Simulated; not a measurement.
Atomic calculation, with input and output: Li

System: the neutral lithium atom in the configuration [He] 2s1 (high spin).
Method: non-relativistic Kohn-Sham, LDA (Slater exchange, Perdew-Wang correlation), spin-polarised, spherical densities, point nucleus (the in-house radial solver).

**Input file**
```
Z 3
configuration [He] 2s1
relativity non-relativistic
functional lda,pw
spin polarised
nucleus point
```

Energies in input and log are in hartree, lengths in bohr.

**Log**
```
1s      1   1.0000          -1.87459162
2s      1   1.0000          -0.11629800
1s      2   1.0000          -1.86686600
2s      2   0.0000          -0.07396486
Etot -7.343284223694905
Ekin 7.249417121249794
Encl -16.937307201822016
Eh 4.009056428099861
Exc -1.6644505712225452
err 1.6527302998956018e-09
it 12
```

**Orbitals**

```
orbital  occupation  energy (eV)  ⟨r⟩ (bohr)  outer maximum (bohr)
  1s up           1      −51.010      0.5893                 0.365
1s down           1      −50.800      0.5883                 0.366
  2s up           1       −3.165       3.823                  3.07
2s down           0       −2.013       4.258                  3.23
```

**Slater integrals of the outer shells (hartree)**

```tsv
integral	value
F0(2s,2s)	0.2371
F0(2s,1s)	0.3321
G0(2s,1s)	0.0190
F0(1s,1s)	1.6124
```

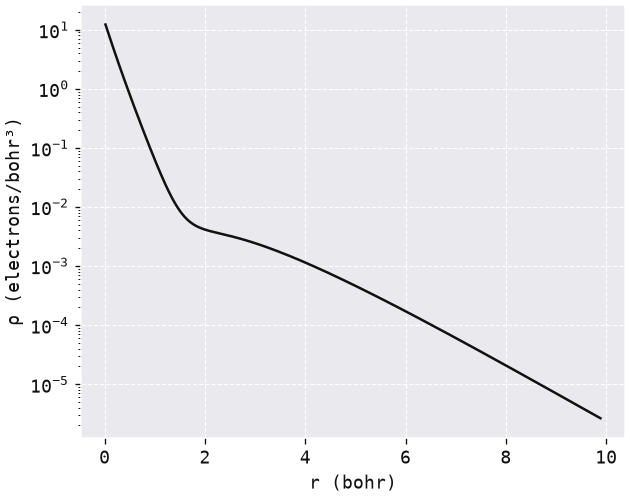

**Figure 1.** The electron density ρ(r) on a logarithmic scale. The density falls from 12 electrons/bohr³ at the inner end (r = 0.017 bohr) to 0.001 at r = 4.16 bohr, a common measure of the size of an atom or ion. The highest occupied orbital, 2s up (⟨r⟩ = 3.82 bohr, −3.16 eV), is also the most diffuse and sets the fall-off far out: over the last part drawn ln ρ falls by 1.1 per bohr, against 2√(−2ε) = 0.96 for the pure exponential. At the nucleus d ln ρ/dr is −6.0 per bohr, near the cusp value −2Z = −6. The steps in the slope mark the shells; the radial density has its minima at 1.8 bohr.

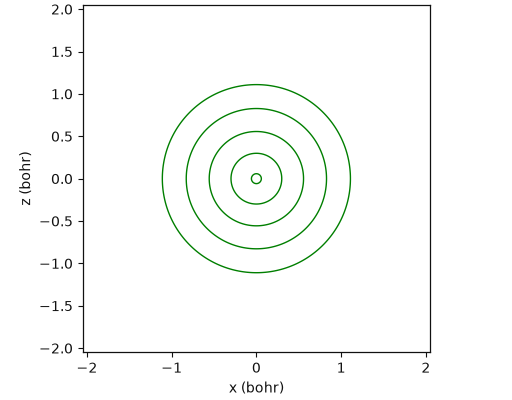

**Figure 2.** The 1s orbital of up spin. In the xz plane through the nucleus, contours of ψ are drawn, solid for positive and dashed for negative values, each about twice the one before. The radial function comes from the spherical calculation and is multiplied by a real spherical harmonic; the overall sign is chosen so that the largest lobe of P(r) is positive. It has no angular node and no radial node. The maximum of P² lies at 0.365 bohr, ⟨r⟩ = 0.589 bohr, 90 % of the charge lies within 1.07 bohr, and the eigenvalue is −51.0 eV, with 1 electron in the shell for this spin.

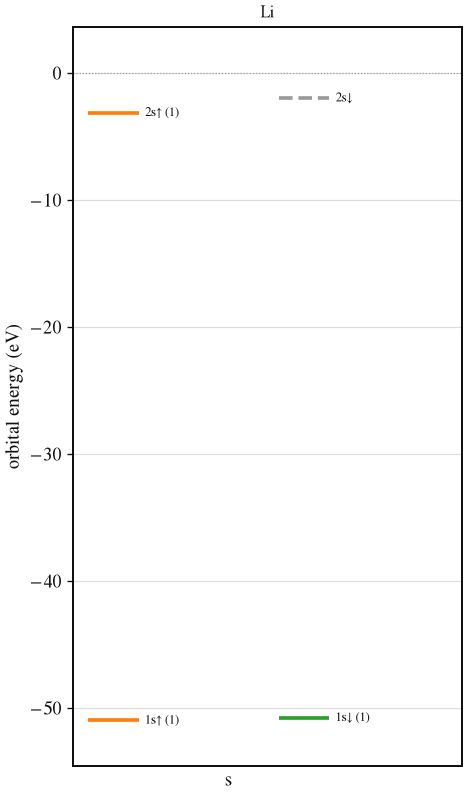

**Figure 3.** The outer levels are drawn by angular momentum (occupations in brackets, up spins at the left of each column and down spins at the right, empty levels dashed). The highest occupied level is 2s up at −3.16 eV. From the top down the occupied levels run 2s up (−3.16 eV), 1s down (−50.8 eV), 1s up (−51.0 eV). The lowest empty level drawn is 2s down at −2.01 eV. The largest exchange splitting (down less up) among the shells drawn in both spins is that of 2s, 1.15 eV.

**Summary**

```tsv
quantity	value
outcome	converged
total energy	−7.343284 hartree
kinetic energy	7.249417 hartree
electron–nucleus energy	−16.937307 hartree
Hartree energy	4.009056 hartree
exchange–correlation energy	−1.664451 hartree
radius at density 0.001 e/bohr³	4.16 bohr
SCF iterations	12
hardware	1 CPU thread, shared host
```

Timing: the run behind this took 0.22 s of wall time on one thread (processor not recorded).
